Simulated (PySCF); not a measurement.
```yaml
atoms:
  - { symbol: O, position_ang: [1.3432, 1.3171, 0.8793] }
  - { symbol: C, position_ang: [2.0120, 0.8013, 0.0153] }
  - { symbol: N, position_ang: [1.5688, -0.1304, -0.8346] }
  - { symbol: Si, position_ang: [-0.1045, -0.7032, -0.7405] }
  - { symbol: C, position_ang: [-1.2825, 0.7908, -0.6644] }
  - { symbol: Si, position_ang: [-1.3752, 0.6019, 1.2663] }
  - { symbol: C, position_ang: [-0.5271, -1.1334, 1.0657] }
  - { symbol: H, position_ang: [3.0748, 1.0786, -0.1325] }
  - { symbol: H, position_ang: [2.2194, -0.4872, -1.5124] }
  - { symbol: H, position_ang: [-0.1405, -1.6894, -1.8229] }
  - { symbol: H, position_ang: [-2.2410, 0.6271, -1.1522] }
  - { symbol: H, position_ang: [-0.8842, 1.7274, -1.0429] }
  - { symbol: H, position_ang: [-2.7628, 0.5063, 1.7646] }
  - { symbol: H, position_ang: [0.3196, -1.3379, 1.7139] }
  - { symbol: H, position_ang: [-1.2244, -1.9610, 1.1755] }
```

Geometry: GFN2-xTB.

The calculation used UKS B3LYP, pcH-1 on C H N O Si, non-relativistic, mean-field spin-orbit, GIAO (PySCF 2.14.0, density-fitted response routines).

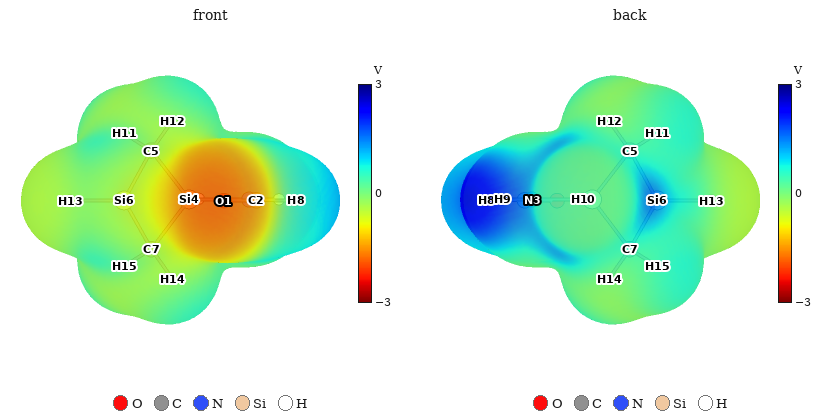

C3H8NOSi2 (SMILES O=CN[SiH]1C[SiH]C1) (doublet). The molecular electrostatic potential painted on the density surface at 0.002 e/bohr³, seen from the front and from behind; the colour scale runs from red (negative) to blue (positive).

Describe the electrostatic potential map.

The most negative region (about −1.8 V, or −42 kcal/mol for a unit charge) lies over O1, the most positive (about +2.4 V, or +55 kcal/mol for a unit charge) over H9. O1 is a likely acceptor of a hydrogen bond.

Cost: the PySCF run behind this (15 atoms in its input) needed 91 s of wall time on one thread of Arm Neoverse V2, with a peak memory of 0.97 GiB. The host was shared, so the time is rough.
